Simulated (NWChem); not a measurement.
# Run report: GaBr, single-point calculation

The run: single-point calculation of GaBr, SMILES [Ga][Br]. Method and program: CCSD(T)/aug-cc-pVTZ, RHF (NWChem 7.3.0).

The geometry comes from this level: PBE0-D4/def2-TZVP.

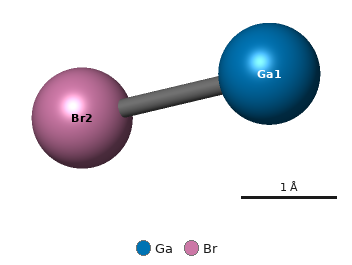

*The input geometry (ball-and-stick view, seen at a tilt; atoms are numbered from 1 in the order of the input). Sticks mark near contacts.*

The input:
```
start brga
memory 2200 mb
geometry units angstrom noautosym nocenter noautoz
  Ga     0.000000     0.000000     0.013830
  Br     0.000000     0.000000     2.388120
end
basis spherical bse
  Ga library aug-cc-pVTZ
  Br library aug-cc-pVTZ
end
scf
  thresh 1e-08
  maxiter 80
  print low
end
ccsd
  freeze core 18
  maxiter 60
end
task ccsd(t) energy
```

Hardware: 1 thread of Intel Xeon (Granite Rapids), 12 GiB of memory available, shared host.

Run as:
```bash
nwchem brga.nw > brga.out
```

The program's output:
```
Northwest Computational Chemistry Package (NWChem) 7.3.0
             --------------------------------------------------------

           Job information
           ---------------

    nwchem branch   = 7.3.0
    use scalapack   = T
    input           = brga.nw
    prefix          = brga.
    data base       = ./brga.db
    status          = startup
    nproc           =        1

           Memory information
           ------------------

    heap     =     72089596 doubles =      550.0 Mbytes
    stack    =     72089601 doubles =      550.0 Mbytes
    global   =    144179200 doubles =     1100.0 Mbytes (distinct from heap & stack)
    total    =    288358397 doubles =     2200.0 Mbytes
    verify   = yes
    hardfail = no

           Directory information
           ---------------------

  0 permanent = .
  0 scratch   = .

                                NWChem Input Module
                                -------------------

 Scaling coordinates for geometry "geometry" by  1.889725989
 (inverse scale =  0.529177249)

                             Geometry "geometry" -> ""
                             -------------------------

 Output coordinates in angstroms (scale by  1.889725989 to convert to a.u.)

  No.       Tag          Charge          X              Y              Z
 ---- ---------------- ---------- -------------- -------------- --------------
    1 Ga                  31.0000     0.00000000     0.00000000     0.01383000
    2 Br                  35.0000     0.00000000     0.00000000     2.38812000

      Atomic Mass
      -----------

      Ga                68.925700
      Br                79.916500

 Effective nuclear repulsion energy (a.u.)     241.8227407624

            Nuclear Dipole moment (a.u.)
            ----------------------------
        X                 Y               Z
 ---------------- ---------------- ----------------
     0.0000000000     0.0000000000   158.7614171978

            XYZ format geometry
            -------------------
     2
 geometry
 Ga                    0.00000000     0.00000000     0.01383000
 Br                    0.00000000     0.00000000     2.38812000

 ==============================================================================
                                internuclear distances
 ------------------------------------------------------------------------------
       center one      |      center two      | atomic units |  angstroms
 ------------------------------------------------------------------------------
    2 Br               |   1 Ga               |     4.48676  |     2.37429
 ------------------------------------------------------------------------------
                         number of included internuclear distances:          1
 ==============================================================================

                      Basis "ao basis" -> "" (spherical)
                      -----
  [basis functions not shown]

 Summary of "ao basis" -> "" (spherical)
 ------------------------------------------------------------------------------
       Tag                 Description            Shells   Functions and Types
 ---------------- ------------------------------  ------  ---------------------
 Ga                       aug-cc-pVTZ               19       59   7s6p4d2f
 Br                       aug-cc-pVTZ               19       59   7s6p4d2f

                                 NWChem SCF Module
                                 -----------------

  ao basis        = "ao basis"
  functions       =   118
  atoms           =     2
  closed shells   =    33
  open shells     =     0
  charge          =   0.00
  wavefunction    = RHF
  input vectors   = atomic
  output vectors  = ./brga.movecs
  use symmetry    = F
  symmetry adapt  = F

 Forming initial guess at       0.2s

 Starting SCF solution at      16.3s

       Final RHF  results
       ------------------

         Total SCF energy =  -4495.825804823551
      One-electron energy =  -6751.855166100402
      Two-electron energy =   2014.206620514487
 Nuclear repulsion energy =    241.822740762364

        Time for solution =    422.5s

                   Four-Index Transformation
                   -------------------------
          Number of basis functions:            118
          Number of shells:                      38
          Number of occupied orbitals:           33
          Number of occ. correlated orbitals:    15
          Block length:                          16
          Superscript MO index range:     19 -   33
          Subscript MO index range:       19 -  118
          MO coefficients read from:  ./brga.movecs
          Number of operator matrices in core:  240
          Half-transformed integrals produced

     Pass:    1     Index range:   19  -   33     Time:     66.18
 ------------------------------------------
 MP2 Energy (coupled cluster initial guess)
 ------------------------------------------
 Reference energy:          -4495.825804823551152
 MP2 Corr. energy:             -0.356846882904105
 Total MP2 energy:          -4496.182651706455545

 ****************************************************************************
              the segmented parallel ccsd program:    1 nodes
 ****************************************************************************

 level of theory    ccsd(t)
 number of core        18
 number of occupied    15
 number of virtual     85
 number of deleted      0
 total functions      118
 number of shells      38
 basis label          566

   ***** ccsd parameters *****
   iprt   =     0
   convi  =  0.100E-05
   maxit  =    60
   mxvec  =     5
 memory            144158828
  Using  1 OpenMP thread(s) in CCSD
  Failed reading restart vector from ./brga.t2
  Using MP2 initial guess vector

 iter     correlation     delta       rms       T2     Non-T2      Main
             energy      energy      error      ampl     ampl      Block
                                                time     time      time
   1     -0.3581435744 -3.581D-01  1.123D-01    66.99     0.01    66.29
   2     -0.3699000102 -1.176D-02  9.351D-02    66.38     0.01    65.70
   3     -0.3700387858 -1.388D-04  2.084D-02    65.10     0.01    64.44
   4     -0.3714530694 -1.414D-03  1.921D-03    65.08     0.01    64.42
   5     -0.3715415512 -8.848D-05  1.236D-03    65.11     0.01    64.46
   6     -0.3715061201  3.543D-05  1.621D-04    65.02     0.01    64.37
   7     -0.3715096656 -3.546D-06  6.968D-05    65.03     0.01    64.37
   8     -0.3715098060 -1.403D-07  4.611D-05    64.98     0.01    64.33
   9     -0.3715101727 -3.667D-07  8.087D-06    65.78     0.01    65.13
  10     -0.3715109089 -7.362D-07  2.514D-06    66.48     0.01    65.81
  11     -0.3715110815 -1.726D-07  1.966D-06    66.06     0.01    65.39
  12     -0.3715112178 -1.363D-07  9.417D-07    65.77     0.01    65.09
                  *************converged*************

 -----------
 CCSD Energy
 -----------
 Reference energy:           -4495.825804823551152
 CCSD corr. energy:             -0.371511217814619
 Total CCSD energy:          -4496.197316041365411

 --------------------------------
 Spin Component Scaled (SCS) CCSD
 --------------------------------
 Same spin contribution:                 -0.098052923940518
 Same spin scaling factor:                1.130000000000000
 Opposite spin contribution:             -0.273458293874102
 Opposite spin scaling fact.:             1.270000000000000
 SCS-CCSD correlation energy:            -0.458091837272894
 Total SCS-CCSD energy:               -4496.283896660824212
 memory            144158828

*********triples calculation*********

nkpass=    1; nvpass=    1; memdrv=         560235; memtrn=        4408648; memavail=      144157540
 memory available/node                      144157540
 total number of virtual orbitals        85
 number of virtuals per integral pass    85
 number of integral evaluations           1
 number of occupied per triples pass     15
 number of triples passes                 1

 commencing integral evaluation        1 at         854.18
  symmetry use  F
 commencing triples evaluation - blocking       1
 Time for integral evaluation pass     1       71.64
 Time for triples evaluation pass      1       52.41

 pseudo-e(mp4)  -0.19456965433061E-01
 pseudo-e(mp5)   0.11645774911738E-02
        e(t)    -0.18292387941887E-01

 --------------
 CCSD(T) Energy
 --------------
 Reference energy:                   -4495.825804823551152

 CCSD corr. energy:                     -0.371511217814619
 T(CCSD) corr. energy:                  -0.019456965433061
 Total CCSD+T(CCSD) energy:          -4496.216773006798576

 CCSD corr. energy:                     -0.371511217814619
 (T) corr. energy:                      -0.018292387941887
 Total CCSD(T) energy:               -4496.215608429307395

 routine      calls  cpu(0)   cpu-min  cpu-ave  cpu-max   i/o
 aoccsd          1     0.03     0.03     0.03     0.03    0.00
 iterdrv         1     0.05     0.05     0.05     0.05    0.00
 pampt          12     0.24     0.24     0.24     0.24    0.00
 t2pm           12     0.56     0.56     0.56     0.56    0.00
 sxy            12     1.02     1.02     1.02     1.02    0.00
 ints      6585156   722.18   722.18   722.18   722.18    0.00
 t2eri        8892    49.72    49.72    49.72    49.72    0.00
 idx2         8892     5.16     5.16     5.16     5.16    0.00
 idx34          12     0.53     0.53     0.53     0.53    0.00
 ht2pm          12     0.70     0.70     0.70     0.70    0.00
 itm            12     6.48     6.48     6.48     6.48    0.00
 pdiis          12     0.09     0.09     0.09     0.09    0.00
 triples         1     0.00     0.00     0.00     0.00    0.00
 rdtrpo          1     0.03     0.03     0.03     0.03    0.00
 trpmos          1    71.64    71.64    71.64    71.64    0.00
 trpdrv          1     3.45     3.45     3.45     3.45    0.00
 dovvv      306000    33.60    33.60    33.60    33.60    0.00
 doooo      306000     6.65     6.65     6.65     6.65    0.00
 tengy      286875     8.55     8.55     8.55     8.55    0.00
 Total               910.69   910.69   910.69   910.69    0.00

 Task  times  cpu:     1417.2s     wall:     1417.2s
 Total times  cpu:     1417.2s     wall:     1417.2s
```

Key numbers:

```json
{"quantity": "outcome", "value": "converged"}
{"quantity": "total energy", "value": "−4496.215608 hartree"}
{"quantity": "SCF energy", "value": "−4495.825805 hartree"}
{"quantity": "MP2 energy", "value": "−4496.182652 hartree"}
{"quantity": "CCSD energy", "value": "−4496.197316 hartree"}
{"quantity": "correlation energy", "value": "−0.389804 hartree"}
{"quantity": "(T) correction", "value": "−0.018292 hartree"}
{"quantity": "basis functions", "value": "118"}
{"quantity": "wall time", "value": "24 min"}
{"quantity": "peak memory", "value": "0.54 GiB"}
```
